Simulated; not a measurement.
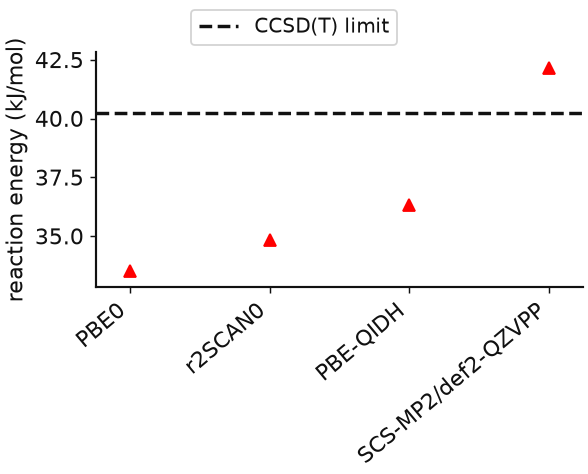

Electronic reaction energy of SnSiH₆O₂ (O[SiH2][SnH2][OH]) + BH₃ (B) → BSiH₅O (B[SiH2]O) + SnH₄O ([OH][SnH3]) (SMILES in brackets) at several levels (functionals in def2-TZVPP unless a basis is named), isolated molecules at PBE0-D4 triple-zeta geometries, minima by their frequencies, no zero-point or thermal terms. The line is frozen-core CCSD(T) at the basis limit (MP2 extrapolated from triple and quadruple zeta, plus CCSD(T) less MP2 in a smaller set). PBE-QIDH holds a correlation term that converges slowly with the basis, so part of the distance to the limit is basis error. No dispersion term is added to PBE-QIDH. The distance of SCS-MP2/def2-QZVPP to the limit includes basis error. Core potentials past Kr. The limit lies 6.1 kJ/mol from CCSD(T)/def2-TZVPP, so the line itself is uncertain by a part of that.

Question: What do zero-point energy and temperature add?

Answer: Zero-point change −1.8 kJ/mol; at 298.15 K and 1 bar the CCSD(T) limit plus thermal terms gives an enthalpy of reaction of 35.5 and a free energy of 31.9 kJ/mol (harmonic PBE0-D4 modes, ideal gas).

Question: Which level comes closest to the line (CCSD(T) limit), and which misses most?

Answer: Closest SCS-MP2/def2-QZVPP (42.1 kJ/mol), against 40.2 kJ/mol; farthest PBE0 (33.5 kJ/mol).

Known limits of this run: outer-core shells are correlated without core-valence functions, which makes the correlated values less sure; spin-orbit coupling is left out, and with Sn it can shift these values; one conformer of each flexible molecule.
